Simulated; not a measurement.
**Be2H4 ((HBe-mu-H)2) at revPBE/STO-3G**

What is the electronic atomisation energy of Be2H4 ((HBe-mu-H)2) at revPBE/STO-3G? 

Program for the calculation: unnamed code.

28 further runs of the same task are left out: 28 set aside as unsound or not needed.

**1. The molecule**

Be2H4: 6 atoms, total charge 0, spin state singlet. The shape comes from GFN2-xTB, which is rough for such elements, and wasn't checked as a minimum.

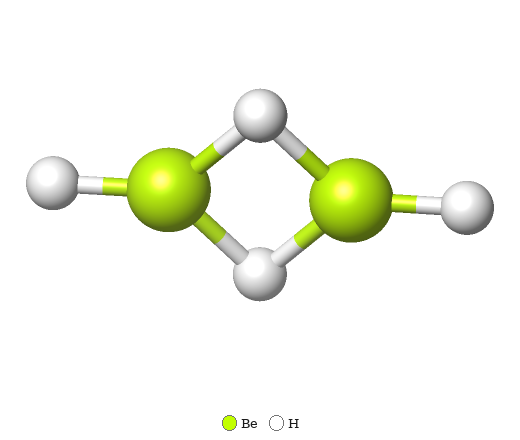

Viewed from a chosen angle; beryllium green, hydrogen white.

**2. The energy at revPBE/STO-3G**

Contents of in.yaml:

```yaml
crystal:
  periodic: [false, false, false]
  atoms:
    - {symbol: Be, position_ang: [-0.467270, 0.905320, 0.084100]}
    - {symbol: H, position_ang: [-1.048410, 2.053320, 0.200840]}
    - {symbol: H, position_ang: [-0.946290, -0.489430, 0.077920]}
    - {symbol: Be, position_ang: [0.466060, -0.904900, -0.086820]}
    - {symbol: H, position_ang: [1.050010, -2.053650, -0.189130]}
    - {symbol: H, position_ang: [0.945900, 0.489340, -0.086910]}
basis:
  gaussian: {orbitals: STO-3G}
hamiltonian: {xc: {name: revPBE}}
accuracy: high
```

Started as:

```
$ dft run in.yaml --threads 1 --pin off --max-ram 2610MiB --events-out events.jsonl --progress --plain --runs-dir runs
```

Output:

```text
Warning: RAYON_NUM_THREADS=1 ignored (pool sized by the plan → 1); use --threads N
Functional definition: revPBE
  name "revPBE"
  parameter kappa = 1.245
  parameter beta = 0.06672455060314922
  exchange = pbe_x(kappa = kappa, mu = beta*pi^2/3)
  correlation = pbe_c(beta = beta)
228 factors; integrals over basis functions are off by at most 1.2e-8 eV
mean field evaluation 1: about -855.3869 eV, gradient 6.7e0 eV
mean field evaluation 2: about -855.5142 eV, gradient 3.8e0 eV
mean field evaluation 4: about -855.5817 eV, gradient 8.3e-2 eV
mean field evaluation 8: about -855.5012 eV, gradient 3.6e-5 eV
mean field -855.50123916 eV, -31.4390906595 hartree, gradient 3.3e-8 eV, S^2 0.000000; 0 other end points of the search recorded, 0 dependent functions left out
reference -855.50124267 eV, -31.4390907885 hartree; 6, 6 occupied and 8, 8 virtual orbitals, 228 factors
Total energy: -855.50124267 eV, -31.4390907885 hartree
```

Run time: 0.87 s. Hardware: 1 thread of Arm Neoverse V1, shared host.

**3. The Be atom, same level**

Contents of job.yaml:

```yaml
basis:
  gaussian:
    orbitals: STO-3G
crystal:
  periodic: [false, false, false]
  atoms:
    - symbol: Be
      position_ang: [0.000000, 0.000000, 0.000000]
hamiltonian:
  xc: {name: revPBE}
accuracy: high
```

Run the same way, it converges to -14.44080 Eh (log not shown).

**4. The H atom, same level**

Contents of job.yaml:

```yaml
crystal:
  periodic: [false, false, false]
  atoms:
    - {symbol: H, position_ang: [0.000000, 0.000000, 0.000000]}
basis:
  gaussian: {orbitals: STO-3G}
total_charge: 0
magnetization: {spin_polarized: true, initial_magnetization: 1}
hamiltonian: {xc: {name: revPBE}}
accuracy: high
```

Started as:

```
$ dft run job.yaml --threads 1 --pin off --max-ram 2610MiB --events-out events.jsonl --progress --plain --runs-dir runs
```

Output:

```text
Warning: RAYON_NUM_THREADS=1 ignored (pool sized by the plan → 1); use --threads N
[... 6 set-up lines as earlier in the session ...]
1 factors; integrals over basis functions are off by at most 4.6e-10 eV
mean field evaluation 1: about -12.7921 eV, gradient 0.0e0 eV
mean field evaluation 2: about -12.7921 eV, gradient 0.0e0 eV
mean field -12.79208501 eV, -0.4701004535 hartree, gradient 0.0e0 eV, S^2 0.750000; 0 other end points of the search recorded, 0 dependent functions left out
reference -12.79208638 eV, -0.4701005037 hartree; 1, 0 occupied and 0, 1 virtual orbitals, 1 factors
Total energy: -12.79208638 eV, -0.4701005037 hartree
```

It took 0.08 s on 1 thread of Arm Neoverse V1, shared host.

**5. Outcome**

Level: revPBE/STO-3G.

| quantity | value |
| --- | --- |
| molecule: total energy | -31.43909 Eh |
| Be atom: total energy | -14.44080 Eh |
| H atom: total energy | -0.47010 Eh |
| H atom: ⟨S²⟩ | 0.750 |
| electronic atomisation energy | 18.424 eV |

Taking the molecule apart into free atoms costs 18.42 eV (425 kcal/mol), before zero-point energy and without spin-orbit coupling. In a minimal basis such a difference can be off by several eV, whatever the method.
